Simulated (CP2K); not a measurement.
**GFN2-xTB run of C2H7AlO (SMILES CC[O][AlH2])**

What is the energy change on altering one bond length of C2H7AlO at GFN2-xTB? 

The results are computed with CP2K 2026.2.

### 1 The molecule

C2H7AlO: 11 atoms, total charge 0, spin state singlet. SMILES: `CC[O][AlH2]`. The shape is that of a PBE0-D4/def2-TZVP optimisation. This is one conformer, not always the lowest.

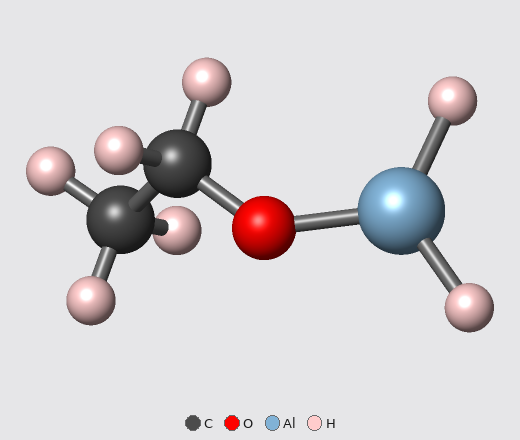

Viewed from a chosen angle; carbon dark grey, oxygen red, aluminium light blue, hydrogen pink.

### 2 Energy and forces at GFN2-xTB

mol.inp reads:

```
&GLOBAL
    PROJECT mol
    RUN_TYPE ENERGY_FORCE
    PRINT_LEVEL MEDIUM
&END GLOBAL
&FORCE_EVAL
    METHOD QS
    &DFT
        &QS
            METHOD XTB
            EPS_DEFAULT 1.0E-10
            &XTB
                GFN_TYPE TBLITE
                &TBLITE
                    METHOD GFN2
                &END TBLITE
                CHECK_ATOMIC_CHARGES F
            &END XTB
        &END QS
        ! isolated system
        &POISSON
            PERIODIC NONE
            POISSON_SOLVER ANALYTIC
        &END POISSON
        ! SCF settings
        &SCF
            SCF_GUESS ATOMIC
            EPS_SCF 1.0E-07
            MAX_SCF 150
            ADDED_MOS 4
            &DIAGONALIZATION
                ALGORITHM STANDARD
            &END DIAGONALIZATION
            &MIXING
                METHOD DIRECT_P_MIXING
                ALPHA 0.4
            &END MIXING
            &SMEAR ON
                METHOD FERMI_DIRAC
                ELECTRONIC_TEMPERATURE [K] 300
            &END SMEAR
        &END SCF
        &PRINT
            &MOMENTS
                PERIODIC F
                REFERENCE COM
                MAX_MOMENT 1
            &END MOMENTS
            &MO ON
                ENERGIES T
                OCCUPATION_NUMBERS T
                NDIGITS 6
                &EACH
                    QS_SCF 0
                &END EACH
                ADD_LAST NUMERIC
            &END MO
            &HIRSHFELD OFF
            &END HIRSHFELD
        &END PRINT
    &END DFT
    ! atoms, cell and kinds
    &SUBSYS
        &CELL
            ABC 20.9 20.6 19.4
            PERIODIC NONE
        &END CELL
        &COORD
            C      8.862400    11.747600     9.828800
            C     10.037400    10.990600    10.405800
            O     10.332600     9.857600     9.633500
            Al    11.661600     9.393600     8.704200
            H      7.989200    11.096100     9.754600
            H      8.606500    12.600700    10.462500
            H      9.094900    12.122200     8.828600
            H      9.799800    10.662100    11.424900
            H     10.909700    11.656200    10.479000
            H     12.910800    10.366500     8.621900
            H     11.554400     7.999300     7.975100
        &END COORD
    &END SUBSYS
    &PRINT
        &FORCES ON
        &END FORCES
    &END PRINT
&END FORCE_EVAL
```

The run is started by

```sh
$ OMP_NUM_THREADS=1 cp2k.psmp mol.inp > mol.out
```

Output:

```text
CP2K| version string:                                       CP2K version 2026.2
[...]
 GLOBAL| Method name                                                        CP2K
[...]
 GLOBAL| Run type                                                   ENERGY_FORCE
[...]
                             - Atoms:                                         11
[...]
                             - Spherical basis functions:                     28
[...]
 Number of electrons:                                                         24
[...]
  *** SCF run converged in    18 steps ***
[...]
  Fermi energy:                                                -0.25954720046494
[...]
 TB_DIPOLE| Moment [Debye]         -0.46468829       1.34472133       0.67023444
 TB_DIPOLE| Derivative [a.u.]       0.00000000       0.00000000       0.00000000
[...]
 ENERGY| Total FORCE_EVAL ( QS ) energy [hartree]            -13.041637327310109
 FORCES| Atomic forces [hartree/bohr]
 FORCES|   Atom     x               y               z               |f|
 FORCES|      1 -8.39159729E-03  6.43845018E-03 -3.28993809E-03   1.10768334E-02
 FORCES|      2 -4.30540832E-03  2.95151449E-03  9.62816021E-03   1.09521435E-02
 FORCES|      3  2.20882697E-02 -2.33079591E-04 -9.85467894E-03   2.41880276E-02
 FORCES|      4 -8.23137587E-03 -5.25814773E-03 -2.39099678E-04   9.77040608E-03
 FORCES|      5  2.47483161E-03  1.10921740E-03  2.44475898E-05   2.71214904E-03
 FORCES|      6  1.35631006E-03 -2.90228897E-03 -1.22035412E-03   3.42813687E-03
 FORCES|      7  4.77033774E-04 -2.02833569E-03  2.19745381E-03   3.02828501E-03
 FORCES|      8 -1.19689653E-03 -1.57367856E-03  8.10018224E-04   2.13662234E-03
 FORCES|      9 -1.02367898E-03 -1.15035009E-03 -1.64859867E-03   2.25590371E-03
 FORCES|     10 -5.69272251E-03 -7.59506407E-03 -1.17454753E-03   9.56408123E-03
 FORCES|     11  2.44523439E-03  1.02417626E-02  4.76713720E-03   1.15584804E-02
 FORCES| Sum     1.43114687E-16 -1.04083409E-17  4.68375339E-17
 FORCES| Total atomic force                                       1.50943373E-16
[...]
```

It took 0.33 s on 1 thread of Arm Neoverse V1, shared host.

### 3 The distorted shape

calc.inp reads:

```
&GLOBAL
  PROJECT_NAME calc
  RUN_TYPE ENERGY_FORCE
  PRINT_LEVEL MEDIUM
&END GLOBAL

&FORCE_EVAL
  METHOD QUICKSTEP
  &DFT
    # Quickstep
    &QS
      METHOD XTB
      EPS_DEFAULT 1.0E-10
      &XTB
        GFN_TYPE TBLITE
        &TBLITE
          METHOD GFN2
        &END TBLITE
        CHECK_ATOMIC_CHARGES F
      &END XTB
    &END QS
    &POISSON
      PERIODIC NONE
      POISSON_SOLVER ANALYTIC
    &END POISSON
    # SCF settings
    &SCF
      SCF_GUESS ATOMIC
      EPS_SCF 1.0E-07
      MAX_SCF 150
      ADDED_MOS 4
      &DIAGONALIZATION
        ALGORITHM STANDARD
      &END DIAGONALIZATION
      &MIXING
        METHOD DIRECT_P_MIXING
        ALPHA 0.4
      &END MIXING
      &SMEAR ON
        METHOD FERMI_DIRAC
        ELECTRONIC_TEMPERATURE [K] 300
      &END SMEAR
    &END SCF
    # extra output
    &PRINT
      &MOMENTS
        PERIODIC F
        REFERENCE COM
        MAX_MOMENT 1
      &END MOMENTS
      &MO ON
        ENERGIES T
        OCCUPATION_NUMBERS T
        NDIGITS 6
        &EACH
          QS_SCF 0
        &END EACH
        ADD_LAST NUMERIC
      &END MO
      &HIRSHFELD OFF
      &END HIRSHFELD
    &END PRINT
  &END DFT
  &SUBSYS
    # vacuum box
    &CELL
      ABC 21 20.7 19.4
      PERIODIC NONE
    &END CELL
    &COORD
      C      8.853637    11.835458     9.771087
      C     10.146163    11.002741    10.405800
      O     10.441363     9.869742     9.633500
      Al    11.770363     9.405742     8.704200
      H      7.980437    11.183958     9.696887
      H      8.597737    12.688558    10.404787
      H      9.086137    12.210058     8.770887
      H      9.908563    10.674241    11.424900
      H     11.018463    11.668342    10.479000
      H     13.019563    10.378641     8.621900
      H     11.663163     8.011442     7.975100
    &END COORD
  &END SUBSYS
  # extra output
  &PRINT
    &FORCES ON
    &END FORCES
  &END PRINT
&END FORCE_EVAL
```

The run is started by

```sh
$ OMP_NUM_THREADS=1 cp2k.psmp -i calc.inp > calc.out 2>&1
```

Output:

```text
CP2K| version string:                                       CP2K version 2026.2
[...]
 GLOBAL| Method name                                                        CP2K
[...]
 GLOBAL| Run type                                                   ENERGY_FORCE
[...]
                             - Atoms:                                         11
[...]
                             - Spherical basis functions:                     28
[...]
 Number of electrons:                                                         24
[...]
  *** SCF run converged in    18 steps ***
[...]
  Fermi energy:                                                -0.26032888317075
[...]
 TB_DIPOLE| Moment [Debye]         -0.39093632       1.28241678       0.66188344
 TB_DIPOLE| Derivative [a.u.]       0.00000000       0.00000000       0.00000000
[...]
 ENERGY| Total FORCE_EVAL ( QS ) energy [hartree]            -13.032806006726354
 FORCES| Atomic forces [hartree/bohr]
 FORCES|   Atom     x               y               z               |f|
 FORCES|      1  3.03768173E-02 -1.86781754E-02  1.56537804E-02   3.89443976E-02
 FORCES|      2 -4.12995725E-02  2.41259329E-02 -1.13884685E-02   4.91671897E-02
 FORCES|      3  1.75303106E-02  6.05136972E-03 -8.32699851E-03   2.03290376E-02
 FORCES|      4 -7.92568406E-03 -5.23258056E-03 -5.68183443E-04   9.51415785E-03
 FORCES|      5  6.74997828E-03 -5.58972727E-04  1.97796394E-03   7.05599027E-03
 FORCES|      6  4.98337426E-03 -5.77016397E-03  4.90361574E-05   7.62438298E-03
 FORCES|      7  3.78644938E-03 -4.45964409E-03  4.94303708E-03   7.65893203E-03
 FORCES|      8 -5.24293950E-03  1.11282065E-03 -2.02215023E-03   5.72851429E-03
 FORCES|      9 -5.82030264E-03  9.43629039E-04 -4.04207016E-03   7.14875442E-03
 FORCES|     10 -5.65492938E-03 -7.71535255E-03 -1.10763349E-03   9.62973225E-03
 FORCES|     11  2.51649824E-03  1.01811369E-02  4.83168683E-03   1.15470130E-02
 FORCES| Sum    -1.76941795E-16  4.51028104E-17  4.07660017E-17
 FORCES| Total atomic force                                       1.87094973E-16
[...]
```

It took 0.33 s on 1 thread of Arm Neoverse V1, shared host.

### 4 Outcome

Level: GFN2-xTB.

```
                                                         quantity         value
                                        first shape: total energy  -13.04164 Eh
           first shape: dipole moment (from atomic charges alone)        1.57 D
                                         first shape: HOMO energy     -11.01 eV
                                         first shape: LUMO energy      -6.17 eV
                                       first shape: HOMO–LUMO gap       4.84 eV
                            first shape: largest force on an atom    1.244 eV/Å
                                    distorted shape: total energy  -13.03281 Eh
       distorted shape: dipole moment (from atomic charges alone)        1.50 D
                                     distorted shape: HOMO energy     -11.03 eV
                                     distorted shape: LUMO energy      -6.19 eV
                                   distorted shape: HOMO–LUMO gap       4.84 eV
                        distorted shape: largest force on an atom    2.528 eV/Å
energy change with the C1–C2 bond stretched from 1.512 to 1.663 Å      0.240 eV
```

What this shows: With the C1–C2 bond stretched from 1.512 to 1.663 Å the energy rises by 0.24 eV (23.2 kJ/mol). The first shape isn't relaxed at this level, so the change isn't measured from a minimum. The largest force (first shape) is 1.24 eV/Å: the shape isn't a stationary point for this species at this level. The dipole (first shape) comes from point charges on the atoms alone, without atomic dipoles, so it is partial. The dipole (distorted shape) comes from point charges on the atoms alone, without atomic dipoles, so it is partial.
